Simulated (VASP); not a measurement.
# A slab model of 3 units of Li2O (111) on ZrC(111)

How does 3 units of Li2O (111) on ZrC(111) behave as a surface?

Program: VASP 6.6.1. Level of theory: PBEsol; plane waves and PAW (Zr_sv, C, Li, O). Results are calculated unless marked as measured.

### Step 1. The starting structure

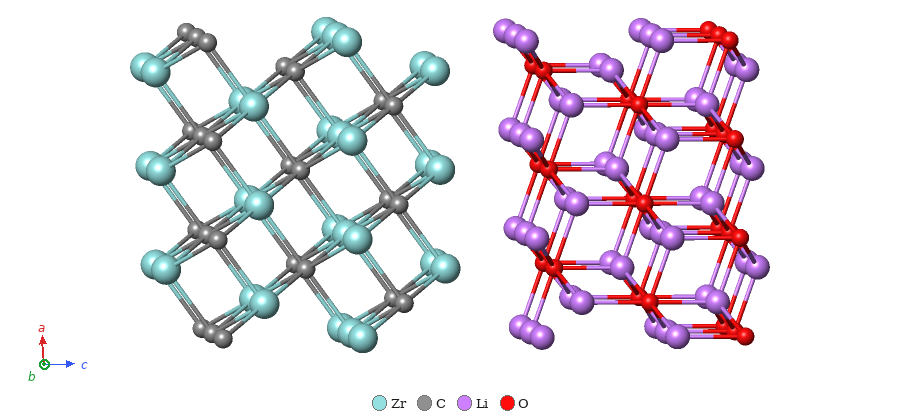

The cell as given, from the side, with the c axis across the page (zirconium light teal, carbon grey, lithium purple, oxygen red). 3×2×1 cells are drawn. Bonds to atoms that aren't drawn are left out. Some periodic images of atoms are drawn too.

The cell holds 16 atoms: 4 Zr, 3 C, 6 Li and 3 O. Its edges and angles: a = 3.267 Å, b = 3.267 Å, c = 35.467 Å, α = 90.0°, β = 90.0°, γ = 120.0°. Vacuum lies along c.

As a file:

```xyz
16
Lattice="3.2668 0.0000 0.0000 -1.6334 2.8292 0.0000 0.0000 0.0000 35.4668" Properties=species:S:1:pos:R:3
Zr    1.6334    0.9431    9.0000
Zr    0.0000    1.8861   11.7511
Zr    0.0000    0.0000   14.5021
Zr    1.6334    0.9431   17.2532
C     0.0000    0.0000   10.3755
C     1.6334    0.9431   13.1266
C     0.0000    1.8861   15.8777
Li   -1.6334    2.8292   19.7984
Li    0.0000    1.8861   21.1321
Li    1.6334    0.9431   22.4658
Li   -1.6334    2.8292   23.7995
Li    0.0000    1.8861   25.1331
Li    1.6334    0.9431   26.4668
O     1.6334    0.9431   20.4653
O     0.0000    1.8861   23.1326
O    -1.6334    2.8292   25.8000
```

### Step 2. Relaxing the slab

All atoms relax at the fixed cell.

INCAR reads:

```
SYSTEM = Li6Zr4C3O3
PREC = Normal
ENCUT = 400
EDIFF = 1E-05
NELM = 120
ISMEAR = -1
SIGMA = 0.1
LREAL = Auto
ALGO = Fast
GGA = PS
NBANDS = 58
LORBIT = 11
LWAVE = .FALSE.
LCHARG = .FALSE.
KPAR = 4
IBRION = 2
NSW = 40
ISIF = 2
EDIFFG = -0.03
POTIM = 0.4
MAXMIX = 40
IDIPOL = 3
LDIPOL = .TRUE.
DIPOL = 0.5 0.5 0.529
```

POSCAR reads:

```
Li6Zr4C3O3
1.0
    3.2668333300      0.0000000000      0.0000000000
   -1.6334166600      2.8291606500      0.0000000000
    0.0000000000      0.0000000000     35.4668112194
Zr C Li O
4 3 6 3
Direct
    0.6666666700      0.3333333300      0.2537583642
    0.3333333300      0.6666666700      0.3313258640
    0.0000000000      0.0000000000      0.4088933637
    0.6666666700      0.3333333300      0.4864608635
    0.0000000000      0.0000000000      0.2925421141
    0.6666666700      0.3333333300      0.3701096139
    0.3333333300      0.6666666700      0.4476771136
    0.0000000033      0.9999999967      0.5582237289
    0.3333333333      0.6666666667      0.5958273103
    0.6666666633      0.3333333367      0.6334308916
    0.0000000033      0.9999999967      0.6710344730
    0.3333333333      0.6666666667      0.7086380544
    0.6666666633      0.3333333367      0.7462416358
    0.6666666633      0.3333333367      0.5770255196
    0.3333333333      0.6666666667      0.6522326823
    0.0000000033      0.9999999967      0.7274398451
```

KPOINTS reads:

```
Automatic mesh
0
Gamma
12 12 1
0 0 0
```

PAW data sets: Zr_sv, C, Li and O (PBE family, release 64).

The run is started by

```sh
mpirun -np 4 vasp_std
```

What it wrote:

```text
[banner, memory and clock lines left out]
running    4 mpi-ranks, on    1 nodes
[...]
|                                                                             |
|               ----> ADVICE to this user running VASP <----                  |
|                                                                             |
|     You enforced a specific xc type in the INCAR file but a different       |
|     [... a line on the potential file left out ...]
|     I HOPE YOU KNOW WHAT YOU ARE DOING!                                     |
|                                                                             |

 LDA part: xc-table for (Slater+PW92), standard interpolation
 POSCAR, INCAR and KPOINTS ok, starting setup
[...]
entering main loop
       N       E                     dE             d eps       ncg     rms          rms(c)
DAV:   1     0.643491429932E+03    0.64349E+03   -0.37015E+04  2460   0.107E+03
DAV:   2    -0.572993147841E+02   -0.70079E+03   -0.67387E+03  2676   0.333E+02
DAV:   3    -0.129065762932E+03   -0.71766E+02   -0.70827E+02  3168   0.912E+01
DAV:   4    -0.135927613681E+03   -0.68619E+01   -0.68439E+01  3880   0.238E+01
[...]
RMM:  22    -0.112530483883E+03    0.93274E-03   -0.21239E-03  3368   0.117E-01    0.763E-02
RMM:  23    -0.112529270196E+03    0.12137E-02   -0.20991E-03  3304   0.106E-01    0.578E-02
RMM:  24    -0.112529309609E+03   -0.39413E-04   -0.78681E-04  3184   0.688E-02    0.809E-02
WARNING in EDDRMM: call to ZHEGV failed, returncode =   8  4     23
RMM:  25    -0.112528915194E+03    0.39442E-03   -0.45926E-04  3102   0.538E-02    0.381E-02
RMM:  26    -0.112528766232E+03    0.14896E-03   -0.46595E-04  3010   0.463E-02    0.495E-02
WARNING in EDDRMM: call to ZHEGV failed, returncode =   8  4      6
RMM:  27    -0.112528659271E+03    0.10696E-03   -0.20155E-04  2791   0.326E-02    0.221E-02
RMM:  28    -0.112528693468E+03   -0.34197E-04   -0.90412E-05  2502   0.232E-02    0.226E-02
RMM:  29    -0.112528687769E+03    0.56982E-05   -0.70158E-05  2342   0.196E-02
   1 F= -.11252869E+03 E0= -.11242594E+03  d E =-.112529E+03
[...]
WARNING in EDDRMM: call to ZHEGV failed, returncode =   6  3     38
[... from here on, the cycles between the ionic steps are left out ...]
   2 F= -.11287363E+03 E0= -.11277468E+03  d E =-.344947E+00
[...]
WARNING in EDDRMM: call to ZHEGV failed, returncode =   6  3     20
   4 F= -.11296441E+03 E0= -.11286770E+03  d E =-.435724E+00
[...]
WARNING in EDDRMM: call to ZHEGV failed, returncode =   8  4     22
   7 F= -.11299016E+03 E0= -.11289365E+03  d E =-.749874E-02
[...]
WARNING in EDDRMM: call to ZHEGV failed, returncode =   8  4     20
  10 F= -.11300070E+03 E0= -.11290449E+03  d E =-.216607E-02
[...]
WARNING in EDDRMM: call to ZHEGV failed, returncode =   6  3     23
  13 F= -.11300204E+03 E0= -.11290553E+03  d E =-.133539E-02
  16 F= -.11300555E+03 E0= -.11290911E+03  d E =-.224093E-02
[...]
WARNING in EDDRMM: call to ZHEGV failed, returncode =   8  4     13
  19 F= -.11300823E+03 E0= -.11291175E+03  d E =-.492472E-02
  22 F= -.11301811E+03 E0= -.11292144E+03  d E =-.987713E-02
[...]
|     The electronic self-consistency was not achieved in the given           |
  25 F= -.11296045E+03 E0= -.11286193E+03  d E =0.477770E-01
[...]
WARNING in EDDRMM: call to ZHEGV failed, returncode =   6  3     38
[...]
|     The electronic self-consistency was not achieved in the given           |
[...]
WARNING in EDDRMM: call to ZHEGV failed, returncode =   6  3     32
[...]
WARNING in EDDRMM: call to ZHEGV failed, returncode =   8  4     37
WARNING in EDDRMM: call to ZHEGV failed, returncode =   6  3     29
  28 F= -.11298586E+03 E0= -.11289236E+03  d E =-.392236E-01
[...]
WARNING in EDDRMM: call to ZHEGV failed, returncode =   6  3     28
[...]
WARNING in EDDRMM: call to ZHEGV failed, returncode =   6  3     37
  31 F= -.11304313E+03 E0= -.11294912E+03  d E =-.609133E-02
[...]
WARNING in EDDRMM: call to ZHEGV failed, returncode =   6  3     42
  34 F= -.11307484E+03 E0= -.11298142E+03  d E =-.378070E-01
  37 F= -.11309834E+03 E0= -.11300543E+03  d E =-.112646E-01
  39 F= -.11310615E+03 E0= -.11301288E+03  d E =-.170501E-02
[...]
WARNING in EDDRMM: call to ZHEGV failed, returncode =   6  3     22
  40 F= -.11310877E+03 E0= -.11301505E+03  d E =-.432681E-02
[...]
opt :   2.9391  next Energy=  -113.108837 (dE=-0.439E-02)
```

Run time: 16 min. Hardware: 4 MPI ranks of AMD EPYC 9R14 (Zen 4), shared host; peak memory 1.3 GiB.

Lines that name or quote the potential files are left out of all logs, and their timing lines are given in words.

Parts of OUTCAR (step 2):

```text
 dipolmoment           0.000000      0.000000     -0.150863 electrons x Angstroem

 k-point     1 :       0.0000    0.0000    0.0000
  band No.  band energies     occupation
    ...
     38       0.3043      2.00000
     39       1.3291      2.00000
     40       1.3293      2.00000
     41       2.0599      1.99314
     42       2.6714      0.78186
     43       2.9745      0.06014
     44       3.5338      0.00023
     45       3.5338      0.00023
     46       3.5507      0.00019
     47       3.9837      0.00000
    ...

  Total        0.5165112      0.5165112     -4.7174989      0.0000000      0.0000000      0.0000000
  in kB        2.5245479      2.5245479    -23.0576826      0.0000000      0.0000000      0.0000000
  external PRESSURE =      -6.0028623 kB  Pullay stress =       0.0000000 kB

 POSITION                                       TOTAL-FORCE (eV/Angst)
 -----------------------------------------------------------------------------------
      1.63342      0.94305      9.50169         0.000000      0.000000     -0.024241
     -0.00000      1.88611     12.11210        -0.000000      0.000000      0.133991
     -0.00000      0.00000     14.74041        -0.000000      0.000000     -0.006268
      1.63342      0.94305     17.39880         0.000000      0.000000      0.000118
      0.00000      0.00000     10.63420        -0.000000      0.000000      0.024883
      1.63342      0.94305     13.43468        -0.000000      0.000000      0.015723
     -0.00000      1.88611     16.23055         0.000000      0.000000      0.044353
     -1.63342      2.82916     19.62230        -0.000000      0.000000     -0.009129
      0.00000      1.88611     20.83344         0.000000      0.000000      0.019736
      1.63342      0.94305     22.22638         0.000000      0.000000     -0.019820
     -1.63342      2.82916     23.57320         0.000000      0.000000     -0.047645
      0.00000      1.88611     24.92399        -0.000000      0.000000     -0.061292
      1.63342      0.94305     26.22937        -0.000000      0.000000     -0.034423
      1.63342      0.94305     20.16363         0.000000     -0.000000      0.037685
      0.00000      1.88611     22.87662        -0.000000      0.000000     -0.039054
     -1.63342      2.82916     25.57843        -0.000000     -0.000000     -0.034616
 -----------------------------------------------------------------------------------
    total drift:                               -0.000193     -0.000198     -0.001476

  FREE ENERGIE OF THE ION-ELECTRON SYSTEM (eV)
  ---------------------------------------------------
  free  energy   TOTEN  =      -113.1087698787 eV

  energy  without entropy=     -112.9213214032  energy(sigma->0) =     -113.01504564

 vacuum level on the upper side and lower side of the slab         4.036         7.017

[... 19 further parts left out ...]
[key lines of the parts left out:]
E-fermi :   2.6271
```

CONTCAR:

```
Li6Zr4C3O3
   1.00000000000000
     3.2668333299999999    0.0000000000000000    0.0000000000000000
    -1.6334166600000000    2.8291606499999999    0.0000000000000000
     0.0000000000000000    0.0000000000000000   35.4668112194000003
  Zr              C               Li              O
     4     3     6     3
Direct
     0.6666666699999979    0.3333333300000021    0.2679036796478993
     0.3333333300000021    0.6666666699999979    0.3415050543455770
     0.0000000000000000    0.0000000000000000    0.4156112629258239
     0.6666666699999979    0.3333333300000021    0.4905656083371481
     0.0000000000000000    0.0000000000000000    0.2998351612416849
     0.6666666699999979    0.3333333300000021    0.3787958784317462
     0.3333333300000021    0.6666666699999979    0.4576263132135515
     0.0000000033000020    0.9999999966999980    0.5532581684026209
     0.3333333332999970    0.6666666667000030    0.5874065731610020
     0.6666666632999991    0.3333333367000009    0.6266810104655350
     0.0000000033000020    0.9999999966999980    0.6646552242662774
     0.3333333332999970    0.6666666667000030    0.7027412374286963
     0.6666666632999991    0.3333333367000009    0.7395469532618978
     0.6666666632999991    0.3333333367000009    0.5685211910610327
     0.3333333332999970    0.6666666667000030    0.6450147194342783
     0.0000000033000020    0.9999999966999980    0.7211934023752377
```

Step by step (22 of 40):

| step | energy less that of the first step (eV) | largest force (eV/Å) |
| --- | --- | --- |
| 1 | 0.0000 | 1.9992 |
| 3 | -0.4352 | 0.4017 |
| 5 | -0.4471 | 0.2400 |
| 7 | -0.4615 | 0.2585 |
| 8 | -0.4698 | 0.1592 |
| 10 | -0.4720 | 0.0752 |
| 12 | -0.4743 | 0.1009 |
| 14 | -0.4746 | 0.1440 |
| 16 | -0.4769 | 0.0883 |
| 18 | -0.4788 | 0.2297 |
| 20 | -0.4806 | 0.1649 |
| 21 | -0.4837 | 0.1655 |
| 23 | -0.4994 | 0.1729 |
| 25 | -0.4318 | 1.0018 |
| 27 | -0.4179 | 0.8762 |
| 29 | -0.5083 | 0.9655 |
| 31 | -0.5144 | 0.9158 |
| 33 | -0.5304 | 0.6969 |
| 34 | -0.5462 | 0.4337 |
| 36 | -0.5617 | 0.3246 |
| 38 | -0.5758 | 0.2067 |
| 40 | -0.5801 | 0.1340 |

The atoms that moved most (Å):

| atom | dx | dy | dz | length |
| --- | --- | --- | --- | --- |
| Zr1 | 0.000 | 0.000 | 0.502 | 0.502 |
| Zr2 | 0.000 | 0.000 | 0.361 | 0.361 |
| C7 | 0.000 | 0.000 | 0.353 | 0.353 |
| C6 | 0.000 | 0.000 | 0.308 | 0.308 |
| O14 | 0.000 | 0.000 | -0.302 | 0.302 |
| Li9 | 0.000 | 0.000 | -0.299 | 0.299 |
| C5 | 0.000 | 0.000 | 0.259 | 0.259 |
| O15 | 0.000 | 0.000 | -0.256 | 0.256 |

The relaxed structure:

```xyz
16
Lattice="3.2668 0.0000 0.0000 -1.6334 2.8292 0.0000 0.0000 0.0000 35.4668" Properties=species:S:1:pos:R:3
Zr    1.6334    0.9431    9.5017
Zr    0.0000    1.8861   12.1121
Zr    0.0000    0.0000   14.7404
Zr    1.6334    0.9431   17.3988
C     0.0000    0.0000   10.6342
C     1.6334    0.9431   13.4347
C     0.0000    1.8861   16.2306
Li   -1.6334    2.8292   19.6223
Li    0.0000    1.8861   20.8334
Li    1.6334    0.9431   22.2264
Li   -1.6334    2.8292   23.5732
Li    0.0000    1.8861   24.9240
Li    1.6334    0.9431   26.2294
O     1.6334    0.9431   20.1636
O     0.0000    1.8861   22.8766
O    -1.6334    2.8292   25.5784
```

The run used up its steps with a largest force of 0.13 eV/Å at its last finished step, so it is continued.

(Part 1 of 4 ends here.)

[Lines on the potential files, build, host, timing and source positions are cut from VASP's logs without a mark.]

[Logs are printed without paths, hosts, clocks, repeated set-up lines and the standing remarks that a program may print on its own settings, such as how far it seeks lower states.]

[Hosts, paths, dates, database ids (printed as entryN), source tags and the programs' standing remarks are cut or masked in the printed files.]

[Runs that stopped without an error message from VASP are left out.]

[In band tables of VASP the shares of atoms and orbitals are scaled to a sum of 1 inside the atoms' spheres.]
